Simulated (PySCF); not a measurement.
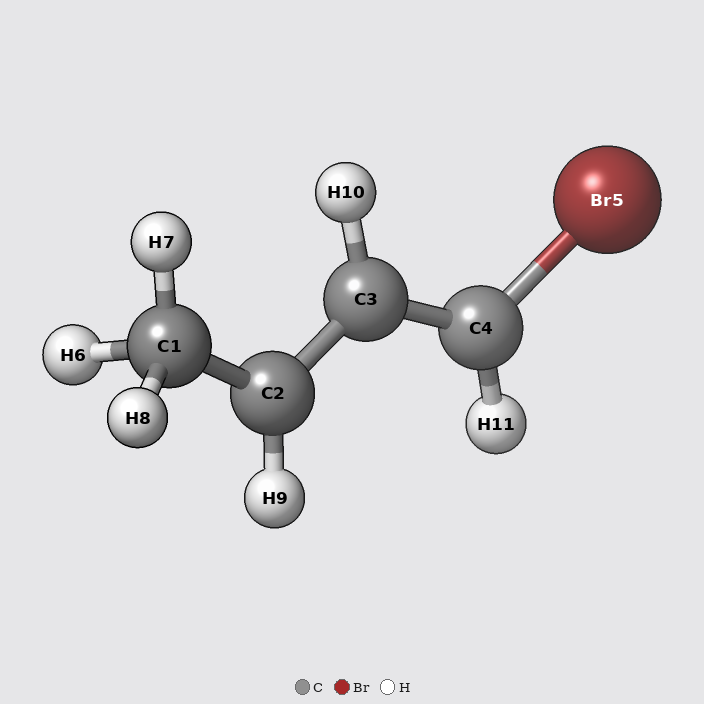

State: charge +1, singlet. Geometry: a distorted geometry made from a computed GFN2-xTB structure, not a minimum. Electric field gradients from the ground-state density, PBE0/pcSseg-1 (PySCF 2.14.0), non-relativistic apart from any core potentials.

Give the largest field-gradient component, the quadrupole coupling constant and the asymmetry for 79Br at Br5 (Q = 313 mb), 2H at H6 (Q = 2.86 mb), 2H at H7 (Q = 2.86 mb).

```
atom  V_zz (a.u.)  e²qQ/h (MHz)     η
 Br5        6.970         512.6  0.75
  H6        0.189         0.127  0.08
  H7        0.352         0.237  0.05
```

Cost: the PBE0/pcSseg-1 NMR shielding run behind this (11 atoms in its input) needed 13 s (wall time) on one thread (processor not recorded).
